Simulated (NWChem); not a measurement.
Single-point calculation, with input and output: CH₄ClFOSi (part 1 of 2)

- system: CH₄ClFOSi, multiplicity 3
- method: PBE/def2-SVP, UKS (NWChem 7.3.0)

The run did not end well. The geometry is that of the parent species in another charge or spin state. The geometry comes from this level: PBE0-D4/def2-TZVP.

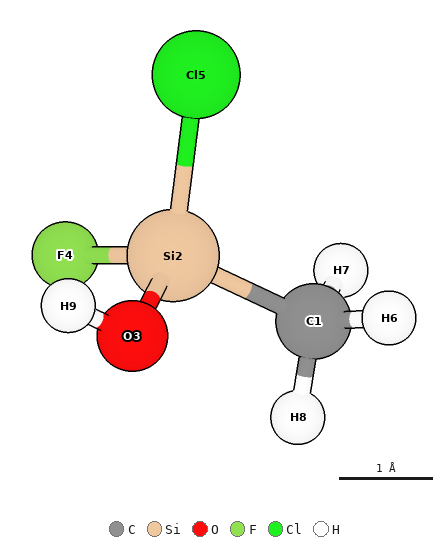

**Figure 1.** The structure as given in the input (ball-and-stick view, seen at a tilt; atoms are numbered from 1 in the order of the input).

The input
```
START work
TITLE "CH4ClFOSi energy"
memory total 2200 mb
GEOMETRY noautosym nocenter noautoz
 C       -1.142400      -0.178600       0.512200
 Si       0.561300       0.218400      -0.038000
 O        1.048100      -0.886600      -1.122500
 F        1.553300       0.230300       1.206200
 Cl       0.689400       2.097500      -0.845100
 H       -1.833600      -0.141900      -0.331500
 H       -1.476300       0.534700       1.267700
 H       -1.171800      -1.182300       0.942400
 H        1.860700      -0.738000      -1.608600
END
BASIS spherical bse
 * library def2-SVP
END
DFT
 xc xpbe96 cpbe96
 mult 3
 grid fine
 convergence energy 1e-08
 iterations 100
 mulliken
 print low
END
TASK dft energy
```

Command:
```bash
nwchem work.nw > work.out
```

Log
```
Northwest Computational Chemistry Package (NWChem) 7.3.0
             --------------------------------------------------------

           Job information
           ---------------

    nwchem branch   = 7.3.0
    use scalapack   = T
    input           = work.nw
    prefix          = work.
    data base       = ./work.db
    status          = startup
    nproc           =        1

           Memory information
           ------------------

    heap     =     72089594 doubles =      550.0 Mbytes
    stack    =     72089599 doubles =      550.0 Mbytes
    global   =    144179200 doubles =     1100.0 Mbytes (distinct from heap & stack)
    total    =    288358393 doubles =     2200.0 Mbytes
    verify   = yes
    hardfail = no

           Directory information
           ---------------------

  0 permanent = .
  0 scratch   = .

                                NWChem Input Module
                                -------------------

                                 CH4ClFOSi energy
                                 ----------------

 Scaling coordinates for geometry "geometry" by  1.889725989
 (inverse scale =  0.529177249)

                             Geometry "geometry" -> ""
                             -------------------------

 Output coordinates in angstroms (scale by  1.889725989 to convert to a.u.)

  No.       Tag          Charge          X              Y              Z
 ---- ---------------- ---------- -------------- -------------- --------------
    1 C                    6.0000    -1.14240000    -0.17860000     0.51220000
    2 Si                  14.0000     0.56130000     0.21840000    -0.03800000
    3 O                    8.0000     1.04810000    -0.88660000    -1.12250000
    4 F                    9.0000     1.55330000     0.23030000     1.20620000
    5 Cl                  17.0000     0.68940000     2.09750000    -0.84510000
    6 H                    1.0000    -1.83360000    -0.14190000    -0.33150000
    7 H                    1.0000    -1.47630000     0.53470000     1.26770000
    8 H                    1.0000    -1.17180000    -1.18230000     0.94240000
    9 H                    1.0000     1.86070000    -0.73800000    -1.60860000

      Atomic Mass
      -----------

      C                 12.000000
      Si                27.976930
      O                 15.994910
      F                 18.998400
      Cl                34.968850
      H                  1.007825

 Effective nuclear repulsion energy (a.u.)     314.0420307860

            Nuclear Dipole moment (a.u.)
            ----------------------------
        X                 Y               Z
 ---------------- ---------------- ----------------
    61.3539226438    58.7627303683   -18.2919806517

            XYZ format geometry
            -------------------
     9
 geometry
 C                    -1.14240000    -0.17860000     0.51220000
 Si                    0.56130000     0.21840000    -0.03800000
 O                     1.04810000    -0.88660000    -1.12250000
 F                     1.55330000     0.23030000     1.20620000
 Cl                    0.68940000     2.09750000    -0.84510000
 H                    -1.83360000    -0.14190000    -0.33150000
 H                    -1.47630000     0.53470000     1.26770000
 H                    -1.17180000    -1.18230000     0.94240000
 H                     1.86070000    -0.73800000    -1.60860000

 ==============================================================================
                                internuclear distances
 ------------------------------------------------------------------------------
       center one      |      center two      | atomic units |  angstroms
 ------------------------------------------------------------------------------
    2 Si               |   1 C                |     3.46543  |     1.83383
    3 O                |   2 Si               |     3.06703  |     1.62300
    4 F                |   2 Si               |     3.00712  |     1.59130
    5 Cl               |   2 Si               |     3.87225  |     2.04911
    6 H                |   1 C                |     2.06226  |     1.09130
    7 H                |   1 C                |     2.06237  |     1.09136
    8 H                |   1 C                |     2.06435  |     1.09241
    9 H                |   3 O                |     1.81127  |     0.95849
 ------------------------------------------------------------------------------
                         number of included internuclear distances:          8
 ==============================================================================

 ==============================================================================
                                 internuclear angles
 ------------------------------------------------------------------------------
        center 1       |       center 2       |       center 3       |  degrees
 ------------------------------------------------------------------------------
    2 Si               |   1 C                |   6 H                |   110.44
    2 Si               |   1 C                |   7 H                |   110.51
    2 Si               |   1 C                |   8 H                |   110.00
    6 H                |   1 C                |   7 H                |   108.63
    6 H                |   1 C                |   8 H                |   108.56
    7 H                |   1 C                |   8 H                |   108.64
    1 C                |   2 Si               |   3 O                |   109.37
    1 C                |   2 Si               |   4 F                |   110.25
    1 C                |   2 Si               |   5 Cl               |   112.01
    3 O                |   2 Si               |   4 F                |   109.91
    3 O                |   2 Si               |   5 Cl               |   110.02
    4 F                |   2 Si               |   5 Cl               |   105.20
    2 Si               |   3 O                |   9 H                |   119.18
 ------------------------------------------------------------------------------
                            number of included internuclear angles:         13
 ==============================================================================

 Summary of "ao basis" -> "" (spherical)
 ------------------------------------------------------------------------------
       Tag                 Description            Shells   Functions and Types
 ---------------- ------------------------------  ------  ---------------------
 *                          def2-SVP                  on all atoms

  pbe96 is a nonlocal functional; adding pw91lda local functional.

                                 NWChem DFT Module
                                 -----------------

                                 CH4ClFOSi energy

                      Basis "ao basis" -> "ao basis" (spherical)
                      -----
  [basis functions not shown]

 Summary of "ao basis" -> "ao basis" (spherical)
 ------------------------------------------------------------------------------
       Tag                 Description            Shells   Functions and Types
 ---------------- ------------------------------  ------  ---------------------
 C                          def2-SVP                 6       14   3s2p1d
 Si                         def2-SVP                 8       18   4s3p1d
 O                          def2-SVP                 6       14   3s2p1d
 F                          def2-SVP                 6       14   3s2p1d
 Cl                         def2-SVP                 8       18   4s3p1d
 H                          def2-SVP                 3        5   2s1p

  Caching 1-el integrals
   Time after variat. SCF:      0.2

     ---------------------------------------------
      Total Density - Mulliken Population Analysis
     ---------------------------------------------

    Atom       Charge   Shell Charges
 -----------   ------   -------------------------------------------------------
    1 C    6     6.07   1.99  0.99  0.08  1.90  1.09  0.01
    2 Si  14    12.85   2.00  1.99  0.84  0.45  5.93  0.79  0.50  0.35
    3 O    8     8.68   1.99  1.14  0.53  3.11  1.92  0.00
    4 F    9     9.53   1.99  1.15  0.76  3.52  2.11  0.00
    5 Cl  17    17.07   2.00  1.99  1.23  0.71  5.94  2.03  3.15  0.01
    6 H    1     0.94   0.64  0.27  0.03
    7 H    1     0.96   0.65  0.29  0.03
    8 H    1     0.90   0.62  0.26  0.03
    9 H    1     0.99   0.54  0.39  0.06

     --------------------------------------------
      Spin Density - Mulliken Population Analysis
     --------------------------------------------

    Atom       Charge   Shell Charges
 -----------   ------   -------------------------------------------------------
    1 C    6     0.26   0.00  0.05 -0.18  0.25  0.14  0.00
    2 Si  14     0.60   0.00  0.00  0.07  0.41  0.00  0.07  0.02  0.03
    3 O    8    -0.01   0.00  0.04 -0.09  0.04  0.00  0.00
    4 F    9     0.02   0.00  0.01 -0.02  0.03  0.00  0.00
    5 Cl  17     0.40   0.00  0.00  0.01 -0.01  0.00  0.16  0.23  0.00
    6 H    1     0.11   0.01  0.10  0.00
    7 H    1     0.13   0.01  0.12  0.00
    8 H    1     0.14   0.03  0.10  0.00
    9 H    1     0.35   0.03  0.32  0.00
   Time prior to 1st pass:      0.2

           Memory utilization after 1st SCF pass:
           Heap Space remaining (MW):       36.16            36158802
          Stack Space remaining (MW):       72.09            72088484

   convergence    iter        energy       DeltaE   RMS-Dens  Diis-err    time
 ---------------- ----- ----------------- --------- --------- ---------  ------
 d= 0,ls=0.0,diis     1   -964.0088632872 -1.28D+03  4.88D-02  3.21D-01     2.1
                                                     1.49D-02  3.04D-01
 d= 0,ls=0.0,diis     2   -962.8460961346  1.16D+00  4.20D-02  2.98D+00     3.9
                                                     1.20D-02  2.32D+00
 d= 0,ls=0.5,diis     3   -964.0795042927 -1.23D+00  3.03D-03  1.47D-01     5.6
                                                     1.86D-03  1.40D-01
 d= 0,ls=0.5,diis     4   -964.1515267597 -7.20D-02  2.30D-03  1.58D-02     7.4
                                                     1.28D-03  1.63D-02
 d= 0,ls=0.5,diis     5   -964.1689734655 -1.74D-02  1.62D-03  4.84D-03     9.1
                                                     8.12D-04  5.10D-03
  Resetting Diis
 d= 0,ls=0.5,diis     6   -964.1742141909 -5.24D-03  1.19D-03  4.15D-03    11.1
                                                     5.16D-04  2.69D-03
 d= 0,ls=0.5,diis     7   -964.1769362661 -2.72D-03  1.56D-03  3.11D-03    13.1
                                                     4.77D-04  1.95D-03
 d= 0,ls=0.5,diis     8   -964.1783720335 -1.44D-03  1.01D-03  1.35D-03    15.1
                                                     3.14D-04  2.39D-03
 d= 0,ls=0.5,diis     9   -964.1798152657 -1.44D-03  8.46D-04  1.33D-04    17.1
                                                     2.39D-04  4.23D-04
 d= 0,ls=0.5,diis    10   -964.1804762242 -6.61D-04  7.61D-04  1.18D-04    19.0
                                                     1.96D-04  2.63D-04
 d= 0,ls=0.5,diis    11   -964.1809498309 -4.74D-04  7.67D-04  6.74D-05    21.0
                                                     1.58D-04  1.53D-04
 d= 0,ls=0.5,diis    12   -964.1812457915 -2.96D-04  6.78D-04  6.72D-05    23.0
                                                     1.33D-04  2.02D-04
 d= 0,ls=0.5,diis    13   -964.1814863621 -2.41D-04  5.74D-04  6.55D-05    25.0
                                                     1.20D-04  1.80D-04
 d= 0,ls=0.5,diis    14   -964.1816038872 -1.18D-04  4.92D-04  1.84D-04    27.0
                                                     1.02D-04  2.88D-04
 d= 0,ls=0.5,diis    15   -964.1817373230 -1.33D-04  4.43D-04  2.03D-04    28.9
                                                     9.32D-05  2.90D-04
 d= 0,ls=0.5,diis    16   -964.1818728962 -1.36D-04  3.93D-04  1.70D-04    30.9
                                                     8.48D-05  2.46D-04
 d= 0,ls=0.5,diis    17   -964.1819492553 -7.64D-05  3.42D-04  2.25D-04    32.9
                                                     7.95D-05  2.87D-04
 d= 0,ls=0.5,diis    18   -964.1820357891 -8.65D-05  3.01D-04  2.23D-04    34.9
                                                     7.56D-05  2.78D-04
 d= 0,ls=0.5,diis    19   -964.1821172530 -8.15D-05  2.64D-04  2.09D-04    36.9
                                                     7.31D-05  2.58D-04
 d= 0,ls=0.5,diis    20   -964.1822014480 -8.42D-05  2.48D-04  1.74D-04    38.8
                                                     6.82D-05  2.19D-04
 d= 0,ls=0.5,diis    21   -964.1822608355 -5.94D-05  2.18D-04  1.73D-04    40.8
                                                     6.68D-05  2.12D-04
```
